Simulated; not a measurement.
# SnTe: electron bands

SnTe (space group Fm3̄m, No. 225); a = 6.376 Å. The plot shows bands taken from an r²SCAN calculation by the program (a plane-wave cutoff of 500 eV and 8 × 8 × 8 k-points). Dots are the computed points. Zero is the top of the valence band.

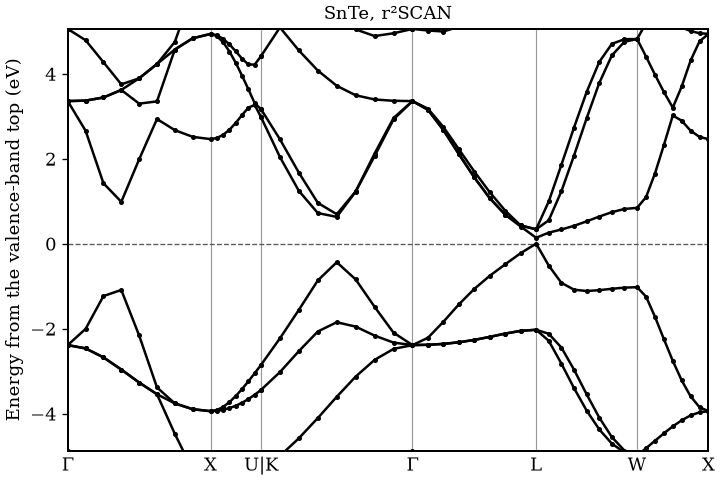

Both band edges lie at L on this path. The gap is 0.14 eV and direct on this path, to within 0.01 eV. Spin–orbit coupling is left out; with Te and Sn in the crystal it would split and shift some of these bands, gaps included.

Run time: 4.5 s on 4 threads of Arm Neoverse V1, shared host (SCF, dense-mesh levels and bands, from a saved state, r2SCAN, SnTe, 2 atoms, k-mesh 8×8×8, cutoff 500 eV, dense mesh 12×12×12). The earlier runs whose files it reads are not counted.
